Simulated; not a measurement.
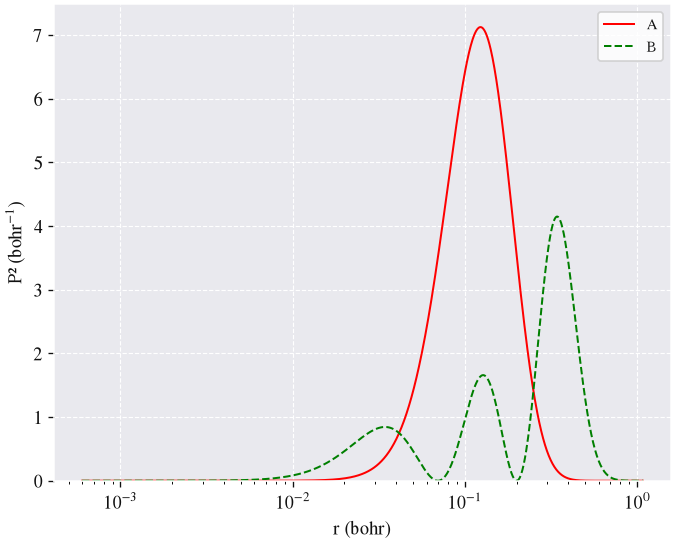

The Po⁵²⁺ ion in the configuration [Ar] 3d10 4s2 4p2 (open shells shared over both j by 2j + 1). The calculation used the in-house radial solver at this level: Dirac Kohn-Sham, PBE, spin-unpolarised, spherical densities, point nucleus.

The plot shows the radial probability densities P² (large components) of 4p3/2 and 3d3/2.

**Which curve belongs to which orbital?**

A is 3d3/2; B is 4p3/2. 3d3/2: outer maximum at 0.123 bohr, ⟨r⟩ = 0.148 bohr, 0 nodes, eigenvalue −5479 eV; 4p3/2: outer maximum at 0.344 bohr, ⟨r⟩ = 0.345 bohr, 2 nodes, eigenvalue −2978 eV.

The run behind this needed 0.14 s of wall time on one thread (processor not recorded).
